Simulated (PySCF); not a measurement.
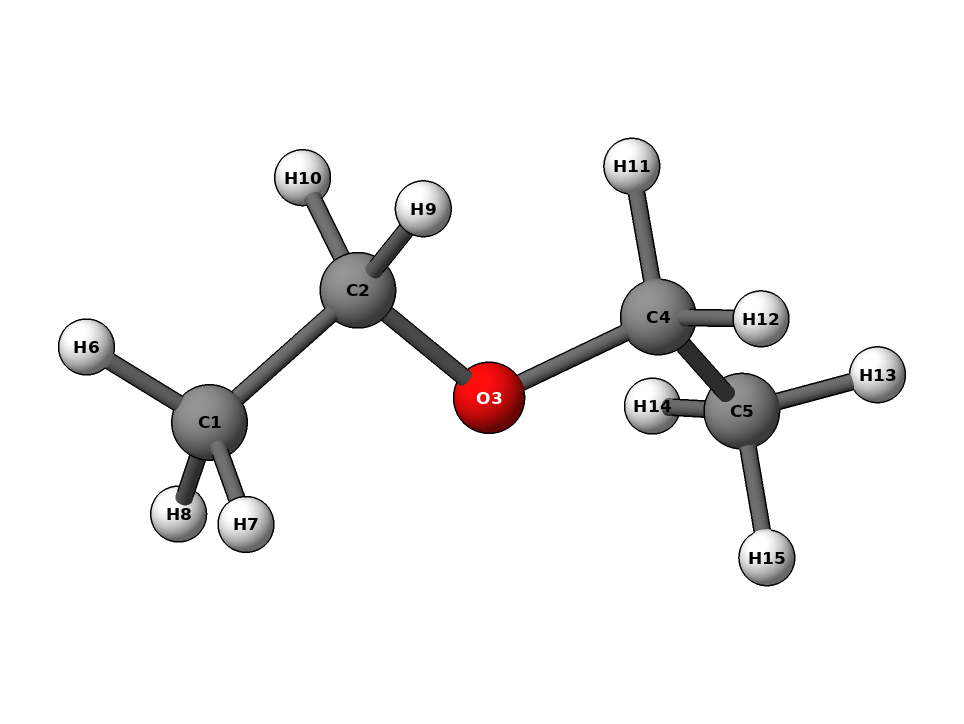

The questions are on isotropic NMR shieldings of the C atoms. Geometry: a frame of a GFN2-xTB molecular-dynamics simulation, not a minimum. Level of theory: GIAO PBE0/pcSseg-1 NMR shielding, non-relativistic, gas phase (PySCF 2.14.0).

Q: Which C atom is the most shielded (lowest chemical shift)?

A: C5 (169.0 ppm).

Q: Which C atom is the least shielded (highest chemical shift)?

A: C2 (112.1 ppm).

Q: How wide is the range of C shifts?

A: 56.9 ppm.

Give the isotropic NMR shieldings of the C atoms atom by atom.

```json
{"atom": "C1", "σ (ppm)": "161.8"}
{"atom": "C2", "σ (ppm)": "112.1"}
{"atom": "C4", "σ (ppm)": "117.2"}
{"atom": "C5", "σ (ppm)": "169.0"}
```

Run time: the PBE0/pcSseg-1 NMR shielding run behind this (15 atoms in its input) took 27 s on one thread (processor not recorded).
